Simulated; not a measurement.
**Pt(100) / 4.5 Å vacuum / Al(100): current against voltage**

Do two unlike metals across vacuum rectify? Test case: Pt(100) / 4.5 Å vacuum / Al(100).

Calculated with an electronic-structure code; plane-wave DFT, LDA, PAW files; density and current solved under bias between two reservoirs (Landauer), atoms on ideal sites; PAW set soft_1.

## (1) The structure

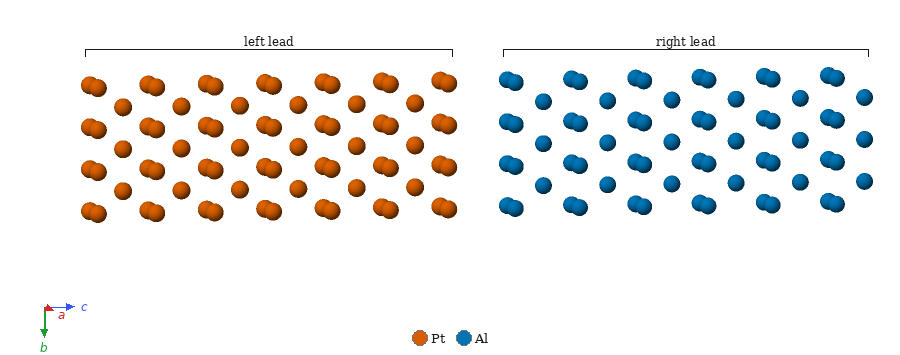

The starting structure, seen from the side, with the c axis across the page (platinum orange, aluminium blue). 1×3×1 cells are drawn. Some periodic images of atoms are drawn too.

The cell holds 25 atoms: 13 Pt and 12 Al. Cell: a = 2.773 Å, b = 2.773 Å, c = 65.750 Å, α = 90.0°, β = 90.0°, γ = 90.0°. It derives from Pt and Al. Regions: left lead, 13 atoms (13 Pt); right lead, 12 atoms (12 Al). Vacuum lies along c.

## (2) The bias sweep

The density is solved on a 7×7 mesh with one point along the slab's normal, since vacuum closes the cell; the transmission takes a finer 16×16 mesh, because tunnelling weighs small parts of the zone. The current is taken at 300 K, and the energy step of 0.036 eV resolves that Fermi function; the density is filled with the wider smearing of 0.1 eV, which the coarser mesh needs. The outer part of each lead acts as a reservoir. Both signs of the bias are run because the two electrodes differ.

File input.yaml:

```yaml
crystal:
  lattice:
    - [2.7731313745, 0.0, 0.0]
    - [0.0, 2.7731313745, 0.0]
    - [0.0, 0.0, 65.7501979137]
  atoms:
    - { symbol: Pt, position: [0.0, 0.0, 0.1064635579] }
    - { symbol: Pt, position: [0.5, 0.5, 0.1362870422] }
    - { symbol: Pt, position: [0.0, 0.0, 0.1661105266] }
    - { symbol: Pt, position: [0.5, 0.5, 0.195934011] }
    - { symbol: Pt, position: [0.0, 0.0, 0.2257574954] }
    - { symbol: Pt, position: [0.5, 0.5, 0.2555809797] }
    - { symbol: Pt, position: [0.0, 0.0, 0.2854044641] }
    - { symbol: Pt, position: [0.5, 0.5, 0.3152279485] }
    - { symbol: Pt, position: [0.0, 0.0, 0.3450514328] }
    - { symbol: Pt, position: [0.5, 0.5, 0.3748749172] }
    - { symbol: Pt, position: [0.0, 0.0, 0.4046984016] }
    - { symbol: Pt, position: [0.5, 0.5, 0.434521886] }
    - { symbol: Pt, position: [0.0, 0.0, 0.4643453703] }
    - { symbol: Al, position: [0.0, 0.0, 0.532786229] }
    - { symbol: Al, position: [0.5, 0.5, 0.5655817029] }
    - { symbol: Al, position: [0.0, 0.0, 0.5983771768] }
    - { symbol: Al, position: [0.5, 0.5, 0.6311726507] }
    - { symbol: Al, position: [0.0, 0.0, 0.6639681247] }
    - { symbol: Al, position: [0.5, 0.5, 0.6967635986] }
    - { symbol: Al, position: [0.0, 0.0, 0.7295590725] }
    - { symbol: Al, position: [0.5, 0.5, 0.7623545464] }
    - { symbol: Al, position: [0.0, 0.0, 0.7951500204] }
    - { symbol: Al, position: [0.5, 0.5, 0.8279454943] }
    - { symbol: Al, position: [0.0, 0.0, 0.8607409682] }
    - { symbol: Al, position: [0.5, 0.5, 0.8935364421] }
kpoints:
  mp_grid: { grid: [7, 7, 1] }
hamiltonian:
  xc: lda
  pseudopotentials: { kind: paw, paw: { folder: soft_1 }, xc_functional: pbe }
scf:
  occupations: { method: fermi_dirac, width: 0.1 }
  max_iter: 80
output:
  current_voltage:
    leads: [[5, 7], [18, 20]]
    bias: [0.3, -0.3, 0.6, -0.6]
    kmesh: [16, 16]
    de: 0.036
    electrode_ends: [12, 13]
  write_potential: true
  write_density: true
  volumetric_format: npy
  elf: true
```

Started as:

```bash
> dft run input.yaml --threads 4 --pin off --max-ram 15360MiB --backend cpu --events-out ev --progress --plain --runs-dir out
```

Numbers of over 12 decimals in the logs are rounded to 6 here.

The log of the run:

```text
Engine: dft, aarch64-unknown-linux-gnu
Pseudopotentials: kind: paw
Pseudopotential: Pt, paw, valence charge 18, recommended cutoff 420 eV (normal), soft_1/Pt.paw
Pseudopotential: Al, paw, valence charge 3, recommended cutoff 420 eV (normal), soft_1/Al.paw
Functional definition: SPW92
  exchange = slater_x
  correlation = pw_c
Crystal: 25 atoms, lattice volume = 505.636 Å³
Basis set: ecut = 420 eV, 10087 PW (Γ)
Bands: 162, of which v1, the nominal top of the filled ones, is band 135 counted from 1 (134 counted from 0)
Symmetry: 8 space group operations
Space group: P4mm (ITA 99), of the structure as read, at distance tolerance 8.0e-5 Å
k-points: 10 of 49
Non-local potential: Pt, projectors of the file, l = 0: 3, l = 1: 2, l = 2: 2, l = 3: 1
Non-local potential: Al, projectors of the file, l = 0: 2, l = 1: 2, l = 2: 1
PAW form: soft (Blöchl's): semilocal exchange-correlation on the pseudo side does not see the compensation charge
PAW frozen core: Pt, regenerated for the run's functional, and the local potential with it (the file was generated under x = pbe(κ = 0.804, μ = 0.219515), c = pbe(β = 0.066725))
PAW frozen core: Al, regenerated for the run's functional, and the local potential with it (the file was generated under x = pbe(κ = 0.804, μ = 0.219515), c = pbe(β = 0.066725))
PAW one-centre angular grid: Pt, 590 points (default); XC on 64 Gauss nodes
PAW one-centre angular grid: Al, 110 points (default); XC on 64 Gauss nodes
Initial wavefunctions: pseudopotential atomic-orbital guess
Functional: x = slater, c = lda
SCF iter   1: F=—  HF=-165369.906539 eV  |F-HF|=—  |Δ(HF+E_count)|=         —  Δρ=1.07e-1  dr2=8.07e3  ethr=3.10e-3  ⟨swp⟩=7.4  Hψ=6777  notcnv=0  defer=8
preconditioner: auto → LDOS  [metal: Δε(μ)=0.026 eV  Ē_g=5.685 eV  σ=0.100 eV  W_gap=0.07  n_scr=126 (ndim 8)  ℏωp=21.3 eV  f_vac=0.179  D(μ)=20.53/eV (n_scr^D=180)  β→1.0]
SCF iter   2: F=—  HF=-165358.658144 eV  |F-HF|=—  |Δ(HF+E_count)|=    1.12e1  Δρ=6.08e-2  dr2=4.55e1  ethr=3.10e-3  ⟨swp⟩=3.0  Hψ=4314  notcnv=0  defer=16
SCF iter   3: F=—  HF=-165353.736315 eV  |F-HF|=—  |Δ(HF+E_count)|=    4.92e0  Δρ=2.15e-2  dr2=1.00e1  ethr=3.10e-3  ⟨swp⟩=2.6  Hψ=3567  notcnv=0  defer=39
SCF iter   4: F=—  HF=-165352.803959 eV  |F-HF|=—  |Δ(HF+E_count)|=   9.32e-1  Δρ=2.99e-3  dr2=8.88e-1  ethr=3.10e-3  ⟨swp⟩=2.0  Hψ=2709  notcnv=0  defer=37
SCF iter   5: F=—  HF=-165352.784313 eV  |F-HF|=—  |Δ(HF+E_count)|=   1.96e-2  Δρ=1.85e-3  dr2=1.30e-1  ethr=3.29e-4  ⟨swp⟩=2.0  Hψ=2496  notcnv=0  defer=53
SCF iter   6: F=—  HF=-165352.780388 eV  |F-HF|=—  |Δ(HF+E_count)|=   3.93e-3  Δρ=8.61e-4  dr2=3.50e-2  ethr=4.82e-5  ⟨swp⟩=1.4  Hψ=1752  notcnv=0  defer=53
SCF iter   7: F=—  HF=-165352.779855 eV  |F-HF|=—  |Δ(HF+E_count)|=   5.32e-4  Δρ=2.88e-4  dr2=1.89e-3  ethr=1.29e-5  ⟨swp⟩=1.5  Hψ=1572  notcnv=0  defer=53
SCF iter   8: F=—  HF=-165352.779985 eV  |F-HF|=—  |Δ(HF+E_count)|=   1.30e-4  Δρ=1.24e-4  dr2=5.86e-4  ethr=6.99e-7  ⟨swp⟩=2.3  Hψ=2324  notcnv=0  defer=53
SCF iter   9: F=—  HF=-165352.779946 eV  |F-HF|=—  |Δ(HF+E_count)|=   3.87e-5  Δρ=4.92e-5  dr2=3.03e-5  ethr=2.17e-7  ⟨swp⟩=2.2  Hψ=2352  notcnv=0  defer=53
SCF iter  10: F=—  HF=-165352.779480 eV  |F-HF|=—  |Δ(HF+E_count)|=   4.67e-4  Δρ=2.30e-5  dr2=6.62e-6  ethr=1.12e-8  ⟨swp⟩=2.4  Hψ=2486  notcnv=0  defer=53
SCF iter  11: F=—  HF=-165352.779479 eV  |F-HF|=—  |Δ(HF+E_count)|=   1.94e-7  Δρ=1.21e-5  dr2=2.37e-6  ethr=2.45e-9  ⟨swp⟩=2.1  Hψ=2558  notcnv=0  defer=53
SCF iter  12: F=—  HF=-165352.779479 eV  |F-HF|=—  |Δ(HF+E_count)|=   3.29e-7  Δρ=4.81e-6  dr2=4.03e-7  ethr=8.76e-10  ⟨swp⟩=2.3  Hψ=2414  notcnv=0  defer=53
SCF iter  13: F=-165352.779479 eV  HF=-165352.779479 eV  |F-HF|=8.41e-8  |Δ(HF+E_count)|=   1.16e-8  Δρ=2.36e-6  dr2=8.95e-8  ethr=3.70e-11  ⟨swp⟩=12.9  Hψ=5550  notcnv=0
SCF 1 converged in 13 iterations: F = -165352.779479 eV  dr2 = 8.95e-8
[...]
bias +0 V, iteration  1: dr2 2.02e-1 eV, mean Fermi level 10.7891 eV
bias +0 V, iteration  2: dr2 1.28e-2 eV, mean Fermi level 10.7870 eV
bias +0 V, iteration  3: dr2 3.23e-3 eV, mean Fermi level 10.7876 eV
bias +0 V, iteration  4: dr2 5.23e-4 eV, mean Fermi level 10.7878 eV
bias +0 V, iteration  5: dr2 1.11e-4 eV, mean Fermi level 10.7879 eV
bias +0 V, iteration  6: dr2 5.36e-6 eV, mean Fermi level 10.7878 eV
bias +0 V, iteration  7: dr2 6.78e-7 eV, mean Fermi level 10.7877 eV
bias +0 V, iteration  8: dr2 4.34e-7 eV, mean Fermi level 10.7878 eV
bias +0 V, iteration  9: dr2 2.22e-8 eV, mean Fermi level 10.7878 eV
bias +0.3 V, iteration  1: dr2 1.46e2 eV, mean Fermi level 10.7001 eV
bias +0.3 V, iteration  2: dr2 1.30e1 eV, mean Fermi level 10.7604 eV
bias +0.3 V, iteration  3: dr2 1.15e-1 eV, mean Fermi level 10.7869 eV
bias +0.3 V, iteration  4: dr2 2.05e-3 eV, mean Fermi level 10.7890 eV
bias +0.3 V, iteration  5: dr2 1.11e-4 eV, mean Fermi level 10.7892 eV
[...]
bias -0.6 V, iteration  5: dr2 1.38e-6 eV, mean Fermi level 10.7876 eV
bias -0.6 V, iteration  6: dr2 1.20e-5 eV, mean Fermi level 10.7876 eV
bias -0.6 V, iteration  7: dr2 8.80e-7 eV, mean Fermi level 10.7876 eV
bias -0.6 V, iteration  8: dr2 1.22e-6 eV, mean Fermi level 10.7876 eV
bias -0.6 V, iteration  9: dr2 4.60e-8 eV, mean Fermi level 10.7876 eV
transmission: 171 of 1710 steps passed
transmission: 342 of 1710 steps passed
[...]
transmission: 1710 of 1710 steps passed
WARN: The output density's exchange-correlation potential varies sharply where the density is thin. Do not read a vacuum level from v_tot or v_xc, or from such a field of the output density. On a cell that repeats whose density bears no net charge and no dipole along the vacuum's axis use v_es (v_loc + v_h of the components); under efield.dipole_correction with no amplitude use v_es + v_field, which holds any externa [...]
SCF converged after 13 iterations
Free energy (F): -165352.779479 eV
Harris-Foulkes:  -165352.779479 eV  (|F-HF|=8.41e-8)
Internal energy: -165351.856917 eV  (E = F + TS)
E sigma→0 (E₀):  -165352.318198 eV
Entropy (-TS):   -0.922562 eV (-36.902 meV/atom)
Fermi energy:    10.785207 eV
--- Per-component energies (eV) ---
  E_band       = -4369.011814
  E_kinetic    = 8026.075585
  E_local      = -2045423.063222  (includes V_loc(G=0)·N_el)
  E_nonlocal   = 2872.697807
  E_hartree    = 1019140.689967
  E_xc         = -3446.476778
  E_vxc        = -3870.957690  (∫ρ·V_xc dr)
  E_paw        = -125031.077123  (= ΣΔE_a)
  E_vpaw       = -4255.272750  (= ΣTr[D̂ρ^β])
  E_aug_tail   = 0.014160  (compensation charges beyond the density's cutoff)
  E_ewald      = 978502.583283
  E_core_change = 6.699404  (= ΣΔE_core)
  E_smearing   = -0.922562  (= −TS)
  E_closure    = -0.000000  (closes the sum)
  Σ components = -165352.779479   (vs F -165352.779479, Δ=0.00e0)
--- Band table (eV; the first three rows and the last of 10) ---
  k-point 0: bands = [... 131 lower, 10.4262, 10.5393, 10.5917, 10.7163, 10.7405, 10.7405, 10.8702, 10.8759, ... 23 higher]
  k-point 1: bands = [... 131 lower, 10.3398, 10.4666, 10.5767, 10.6503, 10.7292, 10.8857, 10.9002, 11.0141, ... 23 higher]
  k-point 2: bands = [... 131 lower, 10.0785, 10.3101, 10.3664, 10.4875, 10.4992, 10.5840, 10.6857, 10.7139, ... 23 higher]
  k-point 9: bands = [... 131 lower, 10.9475, 10.9718, 11.0244, 11.1168, 11.3772, 11.3972, 11.4084, 11.4901, ... 23 higher]
--- Current–voltage curve ---
  leads      : [5, 7] from 7.00 to 30.53 and [18, 20] from 35.03 to 58.75 Å, reservoirs outside 21.97 and 43.66
  electrodes : end at 30.53 and 35.03 Å
  density    : 205 bands, filled at a thermal energy of 1.000e-1 eV; current at 300 K
  bias (V)   current (A)   every other point   every other energy   edges, levels   drop (V)   electrons moved   misfit (meV)   iterations
        +0      0.0000e0            0.0000e0             0.0000e0        0.0000e0     +0.000            0.00e0           37.2   9
      +0.3     3.0054e-6           2.6966e-6            3.0044e-6       1.0022e-7     +0.282           5.29e-3           39.0   9
      -0.3    -2.2760e-6          -2.1443e-6           -2.2787e-6       2.9995e-9     -0.288          -5.73e-3           37.5   8
      +0.6     6.7166e-6           5.9648e-6            6.7261e-6       1.0462e-8     +0.563           1.06e-2           41.8   11
      -0.6    -4.3090e-6          -4.3035e-6           -4.3109e-6       5.8556e-9     -0.577          -1.16e-2           37.9   9
  At 0 V the conductance is 8.4713e-6 S, 1.1016e14 S/m².
```

Wall time 12 min (4 threads of Arm Neoverse V2, shared host); peak memory 2.7 GiB; 39 min of CPU time.

Reading the cycles: dr2 is the Hartree energy of the density residual (eV), the measure of convergence; HF is the Harris–Foulkes estimate of the energy, which meets the free energy F at convergence.

Numbers from this step:

```yaml
free_energy: -165352.7795 eV
energy_at_zero_smearing: -165352.3182 eV
fermi_energy: 10.79 eV
conductance_at_0_v: 1.10e14 S/m²
conductance_at_0_v_per_cell: 0.1093 G₀
current_at_0p3_v: 3.01e-6 A
voltage_drop_at_0p3_v: 0.2825 V
current_at_minus_0p3_v: -2.28e-6 A
voltage_drop_at_minus_0p3_v: -0.2879 V
current_at_0p6_v: 6.72e-6 A
voltage_drop_at_0p6_v: 0.5632 V
current_at_minus_0p6_v: -4.31e-6 A
voltage_drop_at_minus_0p6_v: -0.5770 V
cell_area: 7.690 Å²
i_v_at_the_lowest_positive_bias_per_cell: 0.1293 G₀
```

Cell area 7.690 Å². Table of current through one cell, I by bias:

| bias (V) | current through one cell, I (μA) |
| --- | --- |
| -0.600 | -4.31 |
| -0.300 | -2.28 |
| 0.000 | 0 |
| 0.300 | 3.01 |
| 0.600 | 6.72 |

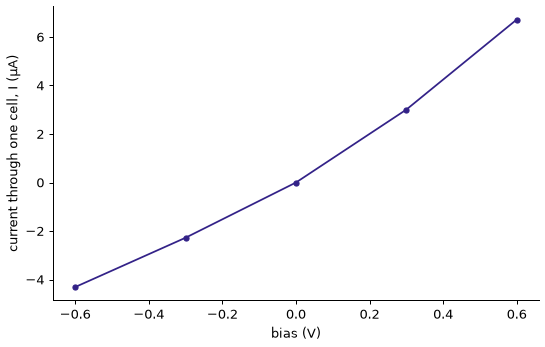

Current through one cell, I against bias.

Curves for up to five of the biases; the window between the two Fermi levels is ±V/2. Transmission per spin, zone mean against energy, zero at the mean Fermi level; read off at these points:

| energy (eV) | 0 V | 0.3 V | -0.3 V | 0.6 V | -0.6 V |
| --- | --- | --- | --- | --- | --- |
| -0.43 | - | 0.125 | 0.115 | 0.171 | 0.122 |
| -0.40 | - | 0.127 | 0.119 | 0.153 | 0.110 |
| -0.36 | - | 0.130 | 0.133 | 0.133 | 0.0970 |
| -0.32 | - | 0.151 | 0.122 | 0.130 | 0.0980 |
| -0.20 | 0.135 | 0.124 | 0.0999 | 0.145 | 0.0903 |
| 0.00 | 0.111 | 0.140 | 0.0976 | 0.142 | 0.0876 |
| 0.07 | 0.105 | 0.141 | 0.0934 | 0.167 | 0.0966 |
| 0.11 | 0.114 | 0.121 | 0.0942 | 0.158 | 0.108 |
| 0.14 | 0.109 | 0.148 | 0.0956 | 0.162 | 0.0957 |
| 0.20 | 0.114 | 0.127 | 0.102 | 0.132 | 0.0887 |
| 0.32 | - | 0.111 | 0.127 | 0.126 | 0.0986 |
| 0.40 | - | 0.115 | 0.108 | 0.118 | 0.118 |

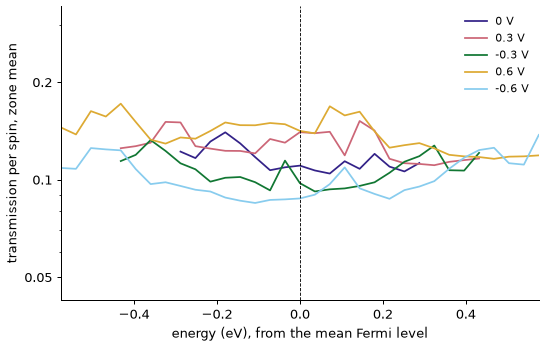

Transmission per spin, zone mean, plotted against energy.

The open channels of the leads at 0 V, zone mean by energy, zero at the Fermi level:

| energy (eV) | channels left | channels right |
| --- | --- | --- |
| -0.288 | 2.27 | 1.61 |
| -0.252 | 2.41 | 1.66 |
| -0.216 | 2.39 | 1.60 |
| -0.180 | 2.47 | 1.55 |
| -0.144 | 2.52 | 1.63 |
| -0.108 | 2.55 | 1.60 |
| -0.072 | 2.30 | 1.63 |
| -0.036 | 2.20 | 1.63 |
| 0.000 | 2.09 | 1.66 |
| 0.036 | 1.79 | 1.63 |
| 0.072 | 1.69 | 1.66 |
| 0.108 | 1.43 | 1.63 |
| 0.144 | 1.35 | 1.72 |
| 0.180 | 1.29 | 1.75 |
| 0.216 | 1.18 | 1.75 |
| 0.252 | 1.18 | 1.69 |
| 0.288 | 1.11 | 1.71 |

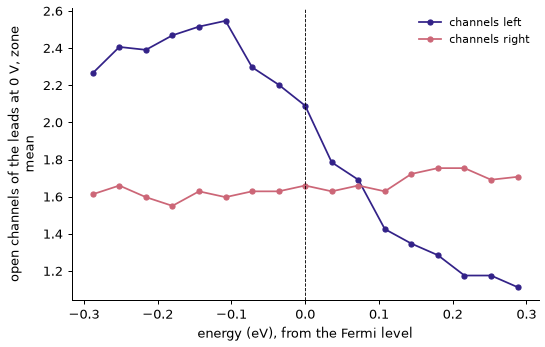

Open channels of the leads at 0 V, zone mean against energy.

Hartree potential energy less that at 0 V, planar mean against z:

| z (Å) | 0.3 V (eV) | -0.3 V (eV) | 0.6 V (eV) | -0.6 V (eV) |
| --- | --- | --- | --- | --- |
| 0 | -0.0107 | 0.00257 | -0.0221 | 0.0076 |
| 10 | 0.151 | -0.149 | 0.301 | -0.300 |
| 20 | 0.144 | -0.145 | 0.287 | -0.291 |
| 30 | 0.139 | -0.142 | 0.277 | -0.286 |
| 40 | -0.139 | 0.142 | -0.277 | 0.285 |
| 50 | -0.144 | 0.145 | -0.286 | 0.291 |
| 60 | -0.152 | 0.150 | -0.305 | 0.299 |

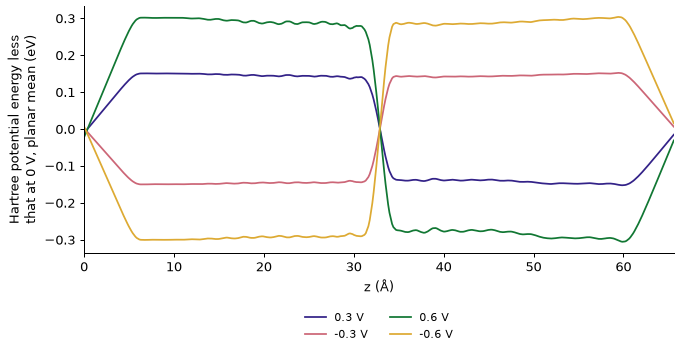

Hartree potential energy less that at 0 V, planar mean, plotted against z.

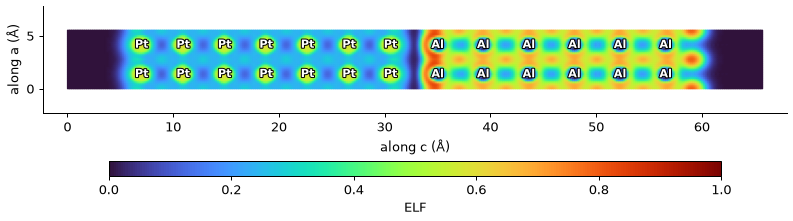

ELF in the ca plane at fractional y = 0.000, with atoms of Pt and Al within 0.2 Å of it. It is the smooth field of the valence electrons, not physical close to the nuclei. The map starts off the cell's origin, so that atoms lie inside it.

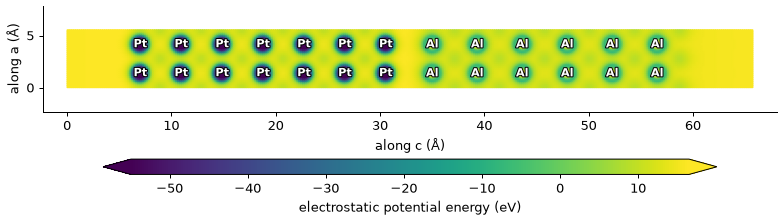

Electrostatic potential energy in the ca plane at fractional y = 0.000, with atoms of Pt and Al within 0.2 Å of it. With pseudopotentials it is smooth inside the atoms' cores, unlike the true potential. The map starts off the cell's origin, so that atoms lie inside it.

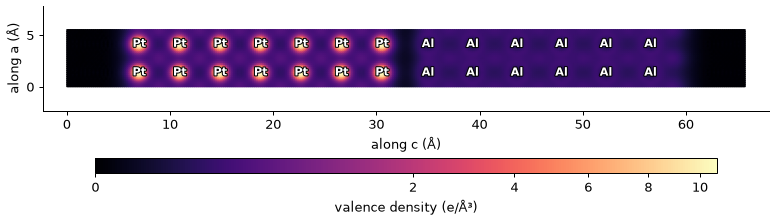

Valence density in the ca plane at fractional y = 0.000, with atoms of Pt and Al within 0.2 Å of it. It is the smooth field of the valence electrons, not physical close to the nuclei. The map starts off the cell's origin, so that atoms lie inside it. The colour scale is stretched toward low values.

The biased cycles converged, and the potential of a lead differs from one period to the next by at most 42 meV, within some hundredths of an eV as wanted.

By hand: at 0.6 V the transmission averages 0.144 per spin between −V/2 and V/2, so I ≈ G0 T V = 7.748×10⁻⁵ S × 0.144 × 0.6 V = 6.7e-6 A, against 6.7e-6 A from the program's sum.

## (3) Differences of the sweep

This step: plane-wave DFT, LDA, PAW files; density and current solved under bias between two reservoirs (Landauer), differences of the sweep; PAW set soft_1.

Table of dI/dV by differences by bias:

| bias (V) | dI/dV by differences (G0 a cell) |
| --- | --- |
| -0.450 | 0.0875 |
| -0.150 | 0.0979 |
| 0.150 | 0.129 |
| 0.450 | 0.160 |

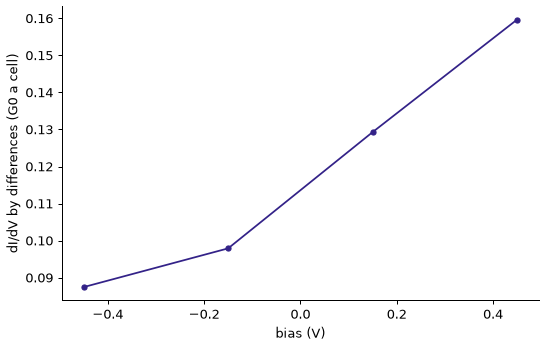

dI/dV by differences against bias.

Rectification, by row:

| \|V\| (V) | I(+V) / \|I(-V)\| |
| --- | --- |
| 0.3 | 1.321 |
| 0.6 | 1.559 |

## (4) Summary of results

* conductance at 0 V: 1.1e14 S/m²
* current density at -0.6 V: -5.60e13 A/m²
* current density at -0.3 V: -2.96e13 A/m²
* current density at 0.3 V: 3.91e13 A/m²
* current density at 0.6 V: 8.73e13 A/m²
* voltage drop at 0.6 V: 0.563 V

In words: The junction passes 8.7e13 A/m² at 0.6 V and has a conductance of 1.1e14 S/m² at 0 V. With 0.11 G0 per surface cell the junction lies between tunnelling and contact. 93.9 % of the bias falls between the cuts in the two leads at 0.6 V, the rest at the reservoirs. From 0.3 to 0.6 V in size, I/V changes by a factor of 1.1 on the positive branch (near linear) and 0.95 on the negative one (near linear). At ±0.6 V the current is 1.6 times larger when the lower lead has the higher Fermi level, and the half mesh gives the same sense (1.4). On every other k-point the current differs by up to 11 % (at 0.6 V), so the mesh isn't converged. Spin-orbit coupling is left out, which matters for Pt. Al(100) is compressed by 3.1 % in plane to fit Pt(100), at its own atomic volume.

[Logs are printed without paths, hosts, clocks, repeated set-up lines and the standing remarks that a program may print on its own settings, such as how far it seeks lower states.]

[Hosts, paths, dates, database ids (printed as entryN), source tags and the programs' standing remarks are cut or masked in the printed files.]
